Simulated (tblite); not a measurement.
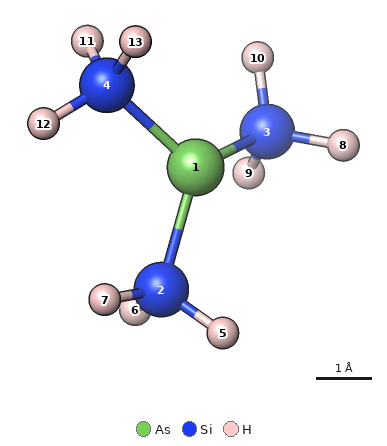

The starting structure (ball-and-stick view, seen at a tilt; atoms are numbered from 1 in the order of the input). Bond lengths as drawn: As–Si 2.30 to 2.32 Å and H–Si 1.38 to 1.45 Å.

# Si₃AsH₉ (charge −1): geometry relaxation (part 1 of 2)

System: Si₃AsH₉, charge −1, multiplicity 2.
Method: GFN1-xTB geometry optimisation, gas phase (tblite 0.8.0).

**What the program printed**
```
step      E/eV     max force
  0    -352.49217    1.809
  1    -352.61181    1.372
  2    -352.77287    1.556
  3    -352.87564    1.069
  4    -352.93652    0.866
  5    -353.20469    1.162
  6    -353.33862    1.072
  7    -353.40114    0.606
  8    -353.43213    0.449
  9    -353.47044    0.513
 10    -353.49298    0.599
 11    -353.52622    0.477
 12    -353.54423    0.379
 13    -353.56771    0.503
 14    -353.59205    0.523
 15    -353.61412    0.508
 16    -353.63041    0.418
 17    -353.64267    0.268
 18    -353.65118    0.367
 19    -353.66294    0.446
 20    -353.67629    0.329
 21    -353.68658    0.333
 22    -353.69467    0.295
 23    -353.70161    0.275
 24    -353.70636    0.227
 25    -353.71004    0.180
 26    -353.71316    0.176
 27    -353.71653    0.170
 28    -353.72078    0.196
 29    -353.72464    0.177
 30    -353.72737    0.134
 31    -353.72986    0.120
 32    -353.73300    0.164
 33    -353.73751    0.217
 34    -353.74364    0.225
 35    -353.75021    0.232
 36    -353.75597    0.229
 37    -353.76086    0.187
 38    -353.76623    0.190
 39    -353.77310    0.199
 40    -353.78048    0.241
 41    -353.78553    0.167
 42    -353.78842    0.224
 43    -353.79109    0.122
 44    -353.79384    0.112
 45    -353.79575    0.156
 46    -353.79879    0.220
 47    -353.80220    0.233
 48    -353.80624    0.195
 49    -353.80986    0.135
 50    -353.81153    0.083
 51    -353.81211    0.069
 52    -353.81270    0.088
 53    -353.81355    0.099
 54    -353.81468    0.089
 55    -353.81584    0.076
 56    -353.81665    0.061
 57    -353.81725    0.069
 58    -353.81804    0.069
 59    -353.81940    0.084
 60    -353.82155    0.100
 61    -353.82380    0.079
 62    -353.82558    0.106
 63    -353.82692    0.107
 64    -353.82788    0.093
 65    -353.82834    0.056
 66    -353.82889    0.067
 67    -353.82946    0.113
 68    -353.83047    0.147
 69    -353.83165    0.129
 70    -353.83277    0.079
 71    -353.83360    0.081
 72    -353.83439    0.111
 73    -353.83559    0.158
 74    -353.83758    0.170
 75    -353.84051    0.127
 76    -353.84380    0.140
 77    -353.84643    0.117
 78    -353.84811    0.162
 79    -353.84851    0.116
 80    -353.85024    0.109
 81    -353.85126    0.084
 82    -353.85329    0.097
 83    -353.85462    0.137
 84    -353.85667    0.125
 85    -353.85808    0.072
 86    -353.85845    0.101
 87    -353.85929    0.064
 88    -353.85956    0.048
 89    -353.86016    0.048
 90    -353.86045    0.066
 91    -353.86093    0.055
 92    -353.86132    0.042
 93    -353.86159    0.054
 94    -353.86184    0.055
 95    -353.86202    0.067
 96    -353.86229    0.035
 97    -353.86247    0.033
 98    -353.86283    0.046
 99    -353.86311    0.061
100    -353.86356    0.068
101    -353.86400    0.064
102    -353.86404    0.131
103    -353.86509    0.056
104    -353.86603    0.053
105    -353.86840    0.207
106    -353.87101    0.076
107    -353.87525    0.149
108    -353.87749    0.303
109    -353.88409    0.167
110    -353.88979    0.320
111    -353.89411    0.319
112    -353.89708    0.340
113    -353.90606    0.245
114    -353.91066    0.196
115    -353.91689    0.167
116    -353.92375    0.168
117    -353.92889    0.186
118    -353.93270    0.390
119    -353.94104    0.182
120    -353.94645    0.139
121    -353.95154    0.128
122    -353.95932    0.250
123    -353.96584    0.217
124    -353.97896    0.238
125    -353.99200    0.268
126    -353.99962    0.224
127    -354.01039    0.255
128    -354.03122    0.331
129    -354.04464    0.326
130    -354.06271    0.328
131    -354.07252    0.320
132    -354.08387    0.270
133    -354.09989    0.254
134    -354.12076    0.387
135    -354.13963    0.434
136    -354.15169    0.351
137    -354.15989    0.262
138    -354.16713    0.144
139    -354.17096    0.156
140    -354.17424    0.138
141    -354.17795    0.111
142    -354.18200    0.149
143    -354.18584    0.152
144    -354.18897    0.120
145    -354.19105    0.090
146    -354.19242    0.092
147    -354.19376    0.085
148    -354.19592    0.099
149    -354.19798    0.089
150    -354.19926    0.066
151    -354.19981    0.052
152    -354.20014    0.042
153    -354.20044    0.027
154    -354.20064    0.027
155    -354.20076    0.028
156    -354.20087    0.028
157    -354.20102    0.028
158    -354.20117    0.030
159    -354.20128    0.029
160    -354.20137    0.025
161    -354.20146    0.024
162    -354.20157    0.025
163    -354.20166    0.023
164    -354.20172    0.014
165    -354.20176    0.013
166    -354.20181    0.019
167    -354.20188    0.021
168    -354.20196    0.022
169    -354.20203    0.019
170    -354.20209    0.021
171    -354.20217    0.025
172    -354.20227    0.026
173    -354.20236    0.023
174    -354.20242    0.015
175    -354.20245    0.008
```

**Trajectory as extended XYZ (Å, eV, eV/Å), 26 frames, from step=0 to step=175**
```
13
Properties=species:S:1:pos:R:3:forces:R:3 step=0 energy=-352.49217
As   -1.2114    0.1074    0.9332   -0.1290   0.0310   0.1830
Si   -1.6799    2.3754    0.9194   -0.5010  -0.9020  -0.2730
Si   -2.6999   -1.2211   -0.2294   -0.3860   1.3840   1.1000
Si    1.0070   -0.4566    0.7216   -0.1130  -0.0720   0.0800
H    -2.7848    2.6235    1.7701   -0.3580   0.6510   0.3040
H    -1.9793    2.7866   -0.4036   -0.2160   0.5780  -0.3800
H    -0.5476    3.0829    1.3810    0.4280   0.3280   0.2350
H    -3.7853   -1.5747    0.6663   -0.1690  -0.2960  -0.3330
H    -3.2254   -0.5088   -1.3336   -0.4550   0.0350  -0.5440
H    -2.0698   -2.3741   -0.6619    0.4980  -1.1210  -0.3930
H     1.1914   -1.1259   -0.5240    0.4020  -0.2560  -0.1680
H     1.8233    0.7206    0.7610    0.2050   0.0350   0.0080
H     1.3647   -1.2943    1.8093    0.7940  -0.3940   0.1830
13
Properties=species:S:1:pos:R:3:forces:R:3 step=7 energy=-353.40114
As   -1.2159    0.0629    1.1639   -0.1660   0.0310  -0.5390
Si   -1.8600    2.2789    0.8297   -0.2190  -0.1720   0.1360
Si   -2.7716   -1.0130   -0.1988   -0.1350  -0.1240   0.4960
Si    1.0572   -0.5301    0.7810    0.1170  -0.1920   0.2240
H    -2.7860    2.8572    1.8174   -0.0620   0.0790  -0.2390
H    -2.0298    3.0021   -0.4372   -0.0710  -0.0950   0.2320
H    -0.6778    3.0023    1.3434    0.0270  -0.0600  -0.1150
H    -3.8612   -1.7041    0.5710    0.2060   0.4650  -0.3300
H    -3.3502   -0.6034   -1.4834    0.0840  -0.0380   0.2410
H    -2.1272   -2.2827   -0.6053    0.0830   0.1800  -0.0640
H     1.3833   -1.1812   -0.4880    0.0040   0.0660   0.1680
H     1.9259    0.6537    0.7485   -0.1440  -0.2640   0.0430
H     1.7161   -1.4014    1.7675    0.2770   0.1230  -0.2530
13
Properties=species:S:1:pos:R:3:forces:R:3 step=14 energy=-353.59205
As   -1.2290    0.0965    1.0742    0.0310  -0.0990   0.2070
Si   -1.9220    2.2666    0.8583   -0.1350   0.2420   0.0370
Si   -2.7562   -1.0125   -0.1762   -0.2080  -0.3470   0.3320
Si    1.0731   -0.6326    0.8423    0.2750  -0.1740   0.0560
H    -2.8637    2.9458    1.7537   -0.0320  -0.0310  -0.0280
H    -2.1054    2.9956   -0.3791   -0.1420   0.0410  -0.2130
H    -0.7056    2.9418    1.2950    0.0910   0.1680   0.1290
H    -3.9301   -1.5954    0.5267    0.3160   0.2090  -0.1050
H    -3.3511   -0.5948   -1.4133   -0.1030   0.2600  -0.3130
H    -2.0892   -2.2304   -0.6141   -0.0170  -0.1780  -0.0150
H     1.4282   -1.1924   -0.4475    0.0110  -0.0910  -0.0900
H     1.8923    0.5779    0.7795   -0.1630  -0.0010   0.0860
H     1.9614   -1.4251    1.7098    0.0780   0.0010  -0.0830
13
Properties=species:S:1:pos:R:3:forces:R:3 step=21 energy=-353.68658
As   -1.2650    0.0973    1.1131    0.1240   0.2930   0.0980
Si   -1.9349    2.3176    0.8552   -0.0130  -0.1690  -0.0350
Si   -2.7305   -1.0359   -0.1857    0.1360   0.0250   0.0950
Si    1.1318   -0.7501    0.8672   -0.1890  -0.0090   0.0540
H    -2.9276    2.9770    1.7189    0.0380  -0.1150  -0.0550
H    -2.2082    2.9940   -0.4179    0.0700  -0.0760   0.1050
H    -0.7348    3.0117    1.3193   -0.0630   0.1240  -0.0550
H    -3.9076   -1.5058    0.5227   -0.1250  -0.0650   0.0900
H    -3.3254   -0.5147   -1.3972    0.0270   0.0760  -0.1690
H    -2.1211   -2.2845   -0.6179   -0.0500  -0.0480  -0.0440
H     1.4659   -1.2433   -0.4601    0.0310   0.0300  -0.0060
H     1.8044    0.5452    0.8434   -0.0190  -0.0370   0.0070
H     2.1559   -1.4673    1.6486    0.0320  -0.0290  -0.0850
13
Properties=species:S:1:pos:R:3:forces:R:3 step=28 energy=-353.72078
As   -1.2453    0.1271    1.1544   -0.0440  -0.0690   0.0100
Si   -1.9197    2.3191    0.8507   -0.0040  -0.1420  -0.0690
Si   -2.7033   -1.0262   -0.1611    0.1530   0.0830  -0.0900
Si    1.1080   -0.7960    0.8816   -0.0010   0.0140  -0.0040
H    -2.9505    2.9143    1.6947   -0.0950  -0.0230   0.0480
H    -2.2124    2.9590   -0.4240   -0.0030  -0.0030  -0.0740
H    -0.7800    3.1065    1.3003    0.0580   0.0580   0.0070
H    -3.8954   -1.4746    0.5382   -0.1360  -0.0090   0.0540
H    -3.2554   -0.4723   -1.3955    0.0450  -0.0040   0.0680
H    -2.1618   -2.3036   -0.6280    0.0200   0.1030   0.0700
H     1.4663   -1.2311   -0.4581   -0.0680   0.0170  -0.0880
H     1.7501    0.5098    0.8742    0.0570   0.0600   0.0350
H     2.2022   -1.4910    1.5822    0.0170  -0.0850   0.0330
13
Properties=species:S:1:pos:R:3:forces:R:3 step=35 energy=-353.75021
As   -1.2193    0.1198    1.2269    0.0510  -0.0060   0.0430
Si   -1.9239    2.2802    0.8258    0.0600   0.1260   0.0200
Si   -2.6804   -0.9799   -0.1156   -0.0640   0.1390  -0.0980
Si    1.1254   -0.8205    0.8870    0.0870   0.0010   0.0090
H    -3.0087    2.8012    1.6599    0.0070   0.0290  -0.0500
H    -2.2108    2.8978   -0.4656   -0.0740  -0.0750  -0.0300
H    -0.8372    3.1748    1.2531   -0.0880  -0.1320   0.0310
H    -3.9218   -1.4049    0.5314    0.0310   0.0240  -0.0160
H    -3.1659   -0.4136   -1.3713    0.0080   0.0080   0.0590
H    -2.1392   -2.2470   -0.5754    0.0330  -0.1200   0.0320
H     1.3841   -1.1777   -0.5098   -0.0100   0.0570   0.1710
H     1.7638    0.4958    0.9391    0.0630  -0.1390   0.0150
H     2.2366   -1.5850    1.5242   -0.1050   0.0880  -0.1870
13
Properties=species:S:1:pos:R:3:forces:R:3 step=42 energy=-353.78842
As   -1.1711    0.1324    1.3590   -0.0020  -0.0120   0.0210
Si   -1.9436    2.2251    0.7871   -0.0420   0.0890   0.0410
Si   -2.6306   -0.8768   -0.0623   -0.0600  -0.0120   0.0140
Si    1.1544   -0.8666    0.9284   -0.1080   0.1320   0.0550
H    -3.1066    2.6664    1.5501   -0.0580   0.0830   0.0080
H    -2.2764    2.7298   -0.5449    0.0500  -0.0700   0.0230
H    -0.9678    3.2262    1.2175   -0.0130  -0.0250  -0.0170
H    -3.9364   -1.2450    0.4942    0.0860   0.0490   0.0300
H    -3.0295   -0.2873   -1.3348    0.0550  -0.0490  -0.0190
H    -2.1141   -2.1819   -0.4467   -0.0480  -0.0790  -0.0770
H     1.2593   -1.0637   -0.5011   -0.0150   0.0250  -0.1390
H     1.8658    0.3935    1.0728    0.0280   0.0440   0.0010
H     2.2992   -1.7112    1.2902    0.1260  -0.1750   0.0590
13
Properties=species:S:1:pos:R:3:forces:R:3 step=49 energy=-353.80986
As   -1.1598    0.1372    1.4016    0.0020  -0.0130   0.0260
Si   -1.9748    2.2193    0.8129   -0.0190  -0.1120  -0.0320
Si   -2.5968   -0.8626   -0.0556   -0.0030  -0.1200   0.0610
Si    1.1624   -0.8416    0.9348    0.0270  -0.0920   0.0070
H    -3.1629    2.6942    1.5189   -0.0130   0.0700  -0.0220
H    -2.2589    2.6233   -0.5607    0.0080   0.0360   0.0310
H    -1.0062    3.2323    1.2135    0.0010   0.0450   0.0180
H    -3.9048   -1.1781    0.5199    0.0190   0.0530  -0.0240
H    -2.9529   -0.2879   -1.3442   -0.0100   0.0070  -0.0330
H    -2.1570   -2.2016   -0.4485    0.0130   0.0380   0.0270
H     1.2023   -0.9877   -0.5090    0.0290   0.0370  -0.0570
H     1.9353    0.3793    1.1077    0.0000  -0.0040   0.0010
H     2.2770   -1.7851    1.2183   -0.0550   0.0550  -0.0030
13
Properties=species:S:1:pos:R:3:forces:R:3 step=56 energy=-353.81665
As   -1.1545    0.1202    1.4305    0.0060   0.0380  -0.0260
Si   -1.9891    2.1988    0.8225   -0.0230   0.0380   0.0060
Si   -2.5826   -0.8734   -0.0442    0.0140   0.0130   0.0210
Si    1.1574   -0.8457    0.9180    0.0150  -0.0160  -0.0380
H    -3.1817    2.7312    1.4867   -0.0130  -0.0140  -0.0030
H    -2.2504    2.6028   -0.5551    0.0160  -0.0070  -0.0140
H    -1.0343    3.2340    1.2172    0.0150  -0.0400   0.0200
H    -3.9040   -1.1311    0.5228    0.0070  -0.0250  -0.0190
H    -2.9211   -0.2963   -1.3403    0.0200  -0.0110   0.0010
H    -2.1560   -2.2165   -0.4331   -0.0230   0.0200   0.0530
H     1.2072   -0.9412   -0.5336    0.0360   0.0100   0.0080
H     1.9533    0.3577    1.1243   -0.0430   0.0070   0.0140
H     2.2588   -1.7995    1.1937   -0.0270  -0.0120  -0.0230
13
Properties=species:S:1:pos:R:3:forces:R:3 step=63 energy=-353.82692
As   -1.1136    0.1371    1.4932   -0.0200  -0.0170  -0.0390
Si   -2.0258    2.1795    0.8337   -0.0100   0.0080   0.0030
Si   -2.5368   -0.8547    0.0167    0.0330   0.0270  -0.0290
Si    1.1245   -0.8580    0.8466    0.0490   0.0490   0.0010
H    -3.2658    2.7302    1.3926    0.0140  -0.0110  -0.0110
H    -2.2045    2.5101   -0.5757    0.0090   0.0370   0.0010
H    -1.1014    3.2317    1.2436    0.0010   0.0340   0.0230
H    -3.8941   -1.0256    0.5075   -0.0890  -0.0200   0.0560
H    -2.7733   -0.3026   -1.3108    0.0000  -0.0290  -0.0390
H    -2.1691   -2.2293   -0.3025    0.0120  -0.0310   0.0210
H     1.2385   -0.7908   -0.6042    0.0000  -0.0040   0.0180
H     1.9473    0.2910    1.2088    0.0040  -0.0230   0.0190
H     2.1768   -1.8776    1.0598   -0.0040  -0.0200  -0.0250
13
Properties=species:S:1:pos:R:3:forces:R:3 step=70 energy=-353.83277
As   -1.1132    0.1333    1.4571    0.0210   0.0460   0.0020
Si   -2.0332    2.1932    0.8408   -0.0050  -0.0010  -0.0260
Si   -2.5540   -0.8692    0.0120   -0.0230  -0.0520  -0.0160
Si    1.1243   -0.8418    0.8212    0.0240   0.0190  -0.0100
H    -3.2690    2.7741    1.3766   -0.0250  -0.0290   0.0060
H    -2.1764    2.5542   -0.5659    0.0130   0.0230   0.0040
H    -1.1036    3.2239    1.2896    0.0280   0.0360   0.0190
H    -3.9121   -1.0431    0.5231    0.0350   0.0410  -0.0420
H    -2.7671   -0.3626   -1.3403   -0.0540  -0.0410   0.0410
H    -2.1768   -2.2546   -0.2505   -0.0070  -0.0200  -0.0110
H     1.2930   -0.7624   -0.6239   -0.0330   0.0340  -0.0010
H     1.9498    0.2902    1.2307    0.0090  -0.0520   0.0120
H     2.1413   -1.8941    1.0391    0.0160  -0.0030   0.0230
13
Properties=species:S:1:pos:R:3:forces:R:3 step=77 energy=-353.84643
As   -1.0819    0.1783    1.3816   -0.0330   0.0270   0.0750
Si   -2.0362    2.2476    0.8393    0.0690  -0.0110  -0.0270
Si   -2.5492   -0.9181    0.0344   -0.0880  -0.0380  -0.0680
Si    1.1365   -0.8453    0.7640   -0.0460  -0.0110   0.0340
H    -3.3290    2.7664    1.2934   -0.0240  -0.0140   0.0350
H    -2.1015    2.6496   -0.5610    0.0270   0.0490  -0.0170
H    -1.1608    3.2822    1.3954   -0.0550  -0.0650  -0.0400
H    -3.9315   -0.9774    0.5122    0.1060   0.0090   0.0380
H    -2.7583   -0.5289   -1.3571    0.0070  -0.0140  -0.0050
H    -2.2224   -2.3361   -0.1053   -0.0130   0.0580   0.0200
H     1.3577   -0.6005   -0.6541    0.0440   0.0200   0.0060
H     1.9814    0.1841    1.3576    0.0020  -0.0050  -0.0220
H     2.0982   -1.9610    0.9090    0.0030  -0.0040  -0.0290
```

Timing: the GFN1-xTB geometry optimisation behind this (13 atoms in its input) took 7.1 s of wall time on one thread of Arm Neoverse V1. The host was shared, so the time is rough.
